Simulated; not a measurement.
# Relaxing 75SiO₂–12Al₂O₃–12CaO (mol %) glass with density-functional theory

A 75SiO₂–12Al₂O₃–12CaO (mol %) glass at 2.61 g/cm³. 175 atoms were melted at 4500 K with the pair potential of Pedone and co-workers (2006) and cooled to 300 K at 20 K/ps. After that the atoms were relaxed with revPBE in the fixed cell. The density is an input, not a result. At this density revPBE finds a pressure of 1.9 GPa: the cell would rather grow. The plots compare the cell that the potential left with the relaxed one, as smoothed shares.

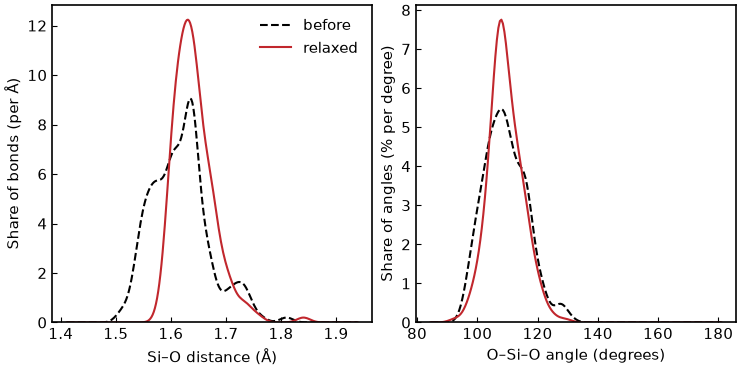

The mean Si–O bond goes from 1.618 to 1.643 Å, and its spread from 0.053 to 0.037 Å. The O–Si–O angles average 109.3° before and 109.4° after, with standard deviations of 7.0° and 5.6°. The relaxation frees 78 meV per atom; the start was a snapshot at 300 K, so about 39 meV of it is heat, and part of the first spread is thermal motion. No Si atom changes its number of O neighbours.

Values given without a source come from calculations.

Run times and hardware (revPBE, CaAl2Si6O16, 175 atoms, k-mesh 1×1×1, cutoff 420 eV), all on 4 threads of AMD EPYC 9R14 (Zen 4), shared host:

| run | wall time |
| --- | --- |
| SCF and DOS | 47 s |
| relaxation of atoms | 6.1 min |
